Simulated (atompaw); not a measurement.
## Pseudopotential generation, with input and output: Gd

- system: gadolinium (Gd, Z = 64), core [Kr] 4d10, reference valence 4f7 5s2 5p6 5d1 6s2 6p0, valence charge 18.
- method: PAW (atompaw) potential, PBE, scalar-relativistic, made with atompaw 4.2.0.5

Input:
```
Gd 64
GGA-PBE scalarrelativistic loggrid 2001 logderivrange -6 5 276
6 6 5 4 0 0
6 1 0
5 2 1
4 3 7
0 0 0
c
c
c
c
v
v
c
c
c
v
v
c
c
v
v
3
2.95 2.35 2.40 2.25
n
n
y
0.1
n
y
2.21
n
custom polynom2 7 10 vanderbiltortho gaussian
4 0.5 troulliermartins
2.35
2.95
2.15
2.95
2.95
2.95
1.05
1.05
```

The lines that ask for output files, and the closing END, are left off the end of the input.

Hardware: 1 CPU thread, shared host.

Run as:
```bash
atompaw < Gd.input > Gd.log
```

Log:
```
 Completed calculations for Gd (AE)

 Exchange-correlation type: GGA, Perdew-Burke-Ernzerhof

 Radial integration grid is logarithmic
 r0 =   1.0575335E-04 h =   6.7682145E-03   n =      2001 rmax =   8.0000000E+01

 Scalar relativistic calculation

 AEatom converged in  39 iterations
   nz     =  64.00
   delta  =       3.919645414717E-17

 All Electron Orbital energies:
  n  l      occupancy      energy
  1  0      2.0000000E+00 -3.6826467E+03
  2  0      2.0000000E+00 -6.0805217E+02
  3  0      2.0000000E+00 -1.3480097E+02
  4  0      2.0000000E+00 -2.7153185E+01
  5  0      2.0000000E+00 -3.6558803E+00
  6  0      2.0000000E+00 -3.0325986E-01
  2  1      6.0000000E+00 -5.4106294E+02
  3  1      6.0000000E+00 -1.1405194E+02
  4  1      6.0000000E+00 -2.0314484E+01
  5  1      6.0000000E+00 -2.0039072E+00
  6  1      0.0000000E+00 -9.7960893E-02
  3  2      1.0000000E+01 -8.6676968E+01
  4  2      1.0000000E+01 -1.0857058E+01
  5  2      1.0000000E+00 -1.8617180E-01
  4  3      7.0000000E+00 -6.3920448E-01

 Total energy
   Total                    :   -22542.23965848426815

 ---
 Completed calculations for Gd (SC)

 Exchange-correlation type: GGA, Perdew-Burke-Ernzerhof

 Radial integration grid is logarithmic
 r0 =   1.0575335E-04 h =   6.7682145E-03   n =      2001 rmax =   8.0000000E+01

 Scalar relativistic calculation

 SCatom converged in   4 iterations
   nz     =  64.00
   delta  =       5.314361410172E-15

 Valence Electron Orbital energies:
  n  l      occupancy      energy
   5  0      2.0000000E+00 -3.6558803E+00
   6  0      2.0000000E+00 -3.0325986E-01
   5  1      6.0000000E+00 -2.0039072E+00
   6  1      0.0000000E+00 -9.7960895E-02
   5  2      1.0000000E+00 -1.8617180E-01
   4  3      7.0000000E+00 -6.3920448E-01

 Total energy
   Total                    :   -22542.23965848020453
   Valence                  :     -682.95509505332780

 PAW parameters:
       lmax =            3
         rc =    2.9620209588826687
        irc =         1514
   rc_shape =    2.3531227138187689
    rc_vloc =    2.4013925716852662
    rc_core =    2.2594741536332341
   Vloc: Norm-conserving Troullier-Martins with l= 4;e=   5.0000E-01
   Projector type: improved polynomial pseudization + Vanderbilt ortho.
   Gaussian compensation charge shape with gausstol =   1.0000E-04

 Number of basis functions     8
 No.   n  nodes  l      Energy         Cp coeff         Occ
  1    5    4    0   -0.3655880E+01  0.1071843E+01  0.2000000E+01
  2    6    5    0   -0.3032599E+00  0.3386886E+01  0.2000000E+01
  3    5    3    1   -0.2003907E+01  0.1161403E+01  0.6000000E+01
  4    6    4    1   -0.9796090E-01  0.2043087E+02  0.0000000E+00
  5    5    2    2   -0.1861718E+00 -0.1146927E+03  0.1000000E+01
  6  999    3    2    0.1000000E+00 -0.1030059E+02  0.0000000E+00
  7    4    0    3   -0.6392045E+00  0.5886195E+01  0.7000000E+01
  8  999    1    3    0.2210000E+01  0.1576381E+02  0.0000000E+00

 Eigenvalues of overlap operator (in the basis of projectors):
    1        4.35021126E-01
    2        5.10297893E-01
    3        5.19818854E-01
    4        2.93159128E+01
    5        4.79593087E+02
    6        7.37939487E+02
    7        1.55721629E+03
    8        2.23999888E+04

 Orbital leakage outside PAW augmentation regions
   orb  is_core?  %out_of_sphere
   1 0    T           0.00
   2 0    T           0.00
   3 0    T           0.00
   4 0    T           0.00
   5 0    F           0.32
   6 0    F          76.63
   2 1    T           0.00
   3 1    T           0.00
   4 1    T           0.00
   5 1    F           1.96
   6 1    F          93.62
   3 2    T           0.00
   4 2    T           0.00
   5 2    F          37.78
   4 3    F           0.47

 Summary of PAW energies
   Total valence energy     :   -682.95504584649893
   Smooth energy            :    144.88657610430366
   One center               :   -827.84162195080262
   Smooth kinetic           :    115.08749017885613
   Vloc energy              :      3.12885281641026
   Smooth exch-corr         :    -12.15838946607739
   One-center xc            :   -484.86355977330101
```

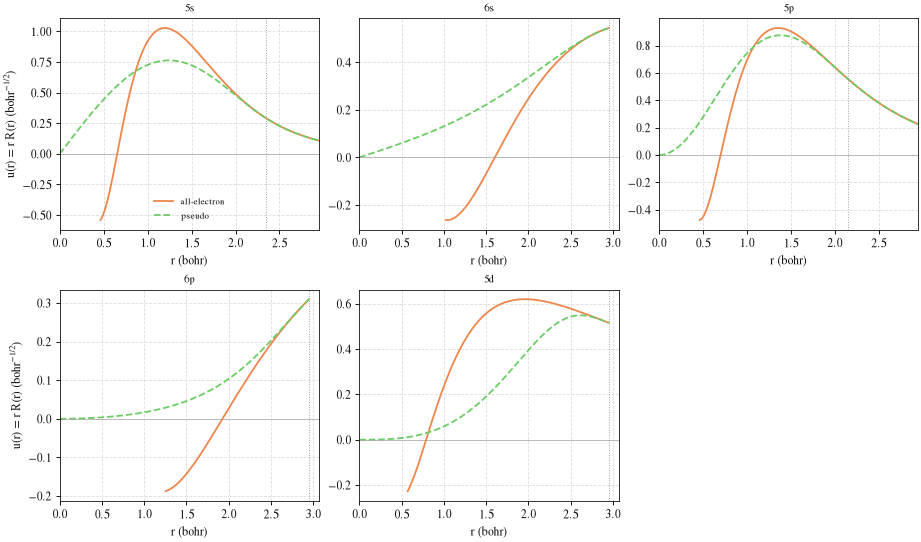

*All-electron valence functions (solid) with their pseudo partners (dashed). Dotted lines mark the matching radii. The innermost oscillations of some all-electron curves aren't drawn. Not drawn: 4f (its pseudo-wave changes sign at least 2 times, faster than the stored points follow).*

Pseudo-waves: 5s has no node; 6s has no node; 5p has no node; 6p has no node; 5d has no node. 6s and 6p have no node although a lower shell of the same l is in the valence; a PAW or ultrasoft set allows that, since orthogonality runs through the overlap operator. In the spherical-Bessel test 4f stands at 0.096 Ry at the top cutoff of 400 Ry against −0.639 Ry all-electron. The 4f pseudo-wave changes sign at least 2 times inside its radius, so the potential is too hard for plane waves up to 400 Ry. No cutoff can be given, and the search for ghost states has no verdict.

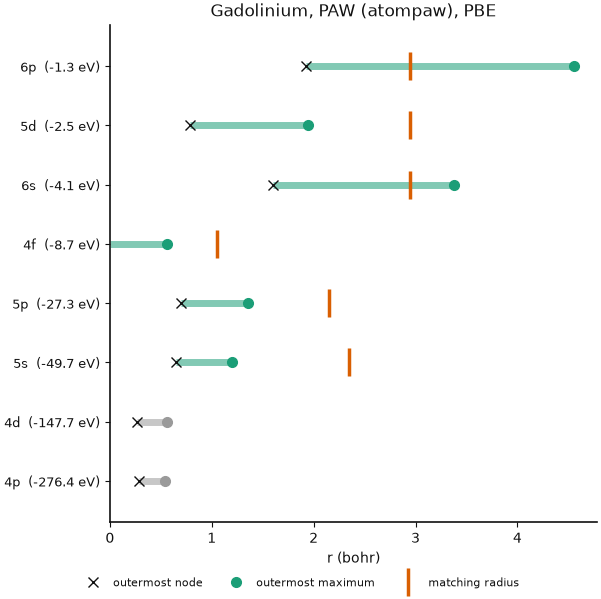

*Outer shells of the all-electron reference atom: each bar runs from the outermost node (or the nucleus) to the outermost maximum of u(r); the tick is the radius chosen for the pseudo-wave. Shells without a tick have no pseudo-wave of their own. Levels, nodes and maxima are from ld1.x, scalar-relativistic.*

- Radii against the shells: 5s: 2.35 bohr, outside the maximum; 5p: 2.15 bohr, outside the maximum; 4f: 1.05 bohr, outside the maximum; 6s: 2.95 bohr, between node and maximum; 5d: 2.95 bohr, outside the maximum; 6p: 2.95 bohr, between node and maximum.

Summary:

- outcome: generated; the Bessel test doesn't meet the 4f level
- lowest eigenvalue of the overlap operator S in a Bessel basis (separate test): 0.42 (s channel)
- overlap eigenvalues printed by atompaw (projector basis): 0.435, 0.51, 0.52, 29.3, 480, 738, 1.56e+03, 2.24e+04
- share of each valence orbital outside the PAW sphere: 5s 0 %, 6s 77 %, 5p 2 %, 6p 94 %, 5d 38 %, 4f 0 %
- range over which the phases arctan(r u′/u) at the test radius agree within 0.05 rad (a looser test near the poles than one of phase shifts): s: up to about 0.8 Ry; p: up to about 0.5 Ry; d: up to about 2.6 Ry; f: over the whole range computed
- valence energy, all-electron and PAW: −682.9551 and −682.9550 Ry
- wall time: 13 s

Remarks:

The scattering phases part by more than π/2 and stay apart in s from about 2.6 Ry and p from about 3.5 Ry: a level there is either far displaced or one that only the pseudo-atom has. In the spherical-Bessel test 4f stands at 0.096 Ry at the top cutoff of 400 Ry against −0.639 Ry all-electron. The 4f pseudo-wave changes sign at least 2 times inside its radius, so the potential is too hard for plane waves up to 400 Ry. No cutoff can be given, and the search for ghost states has no verdict.
